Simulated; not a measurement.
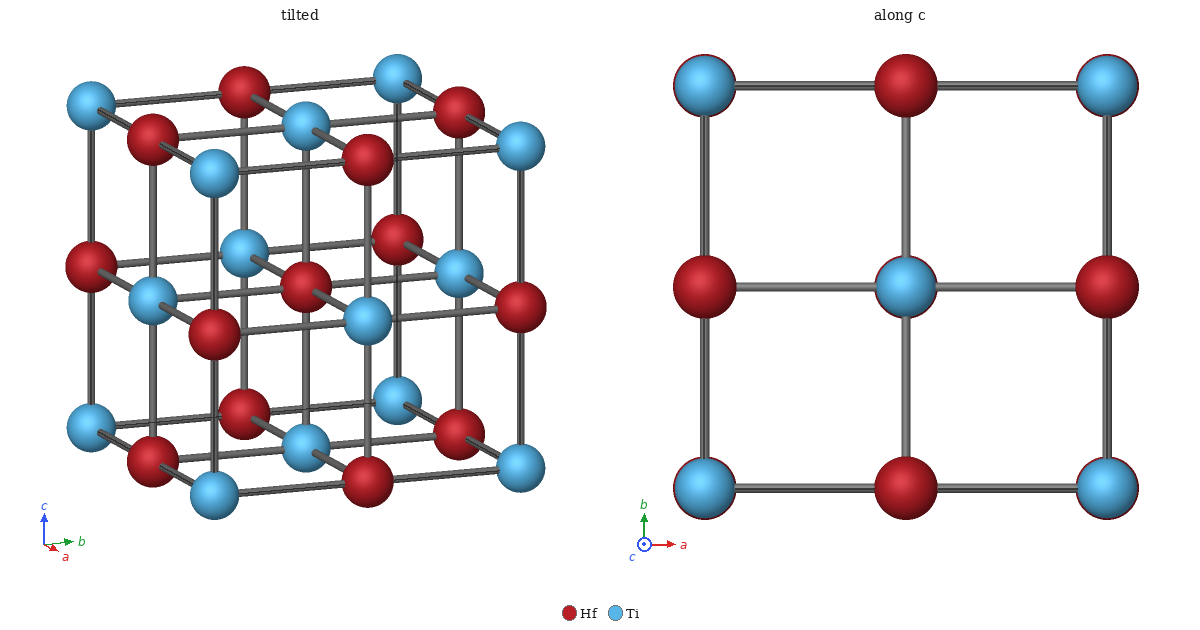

The image is a ball-and-stick drawing of a crystal, viewed slightly off an axis and along the c axis. The parallelepiped is the conventional unit cell. Cell: a = 5.57 Å, b = 5.57 Å, c = 5.57 Å, α = 90.00°, β = 90.00°, γ = 90.00°.

The initial geometry was a structure type filled with these elements by a generator (whether the compound takes this form wasn't checked). Earlier steps of the study may have refined or changed the cell and positions. It was run through an electronic-structure code as a DFT input.

What structure is drawn here?

Answer. Its composition is HfTi. Space group Fm-3m (No. 225), lattice face-centred cubic. Its structure type: rock salt (NaCl type). There are 8 atoms in the cell: 4 Hf, 4 Ti. Around each Hf lie six Ti in an octahedral arrangement at about 2.8 Å. The neighbours of Ti are six Hf in an octahedral arrangement at about 2.8 Å. The bonds build a three-dimensional framework.

Computational set-up: unnamed code, DFT PBE, scalar-relativistic, plane waves, PAW, a basis cut at 420 eV, k-points about 0.11 Å⁻¹ apart, Gaussian smearing of 0.1 eV, no spin polarisation.

Classify it as metallic or gapped, with the value.

Answer. A metal: bands cross the Fermi level.

Predict the Bader charges.

Answer. Hf -0.12 e; Ti +0.12 e.

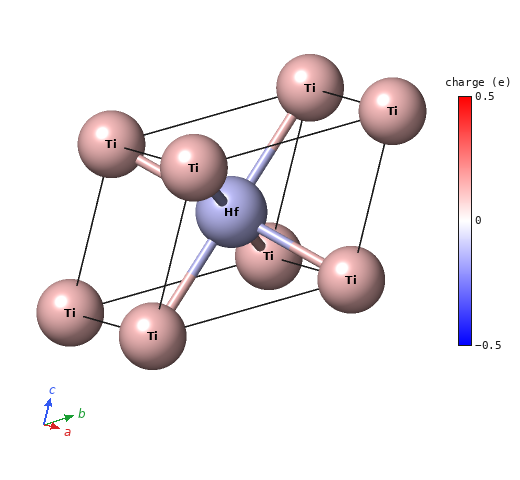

The atoms coloured by those charges. The run's cell of 2 atoms is drawn, so axes and origin can differ from the first picture.

Is this the optimised geometry for these settings?

Answer. Yes. All forces vanish to within 0.01 eV/Å. The pressure is 0.0 GPa, close to zero.

The PBE single point behind this (2 atoms in its input) took 27 s of wall time on one thread of Arm Neoverse V2, with a peak memory of 0.5 GiB. Launch command: `dft run input.yaml --threads 1 --pin off --max-ram 2560MiB --backend cpu --events-out ev --progress --plain --runs-dir out`. The host was shared, and the program was a development build.
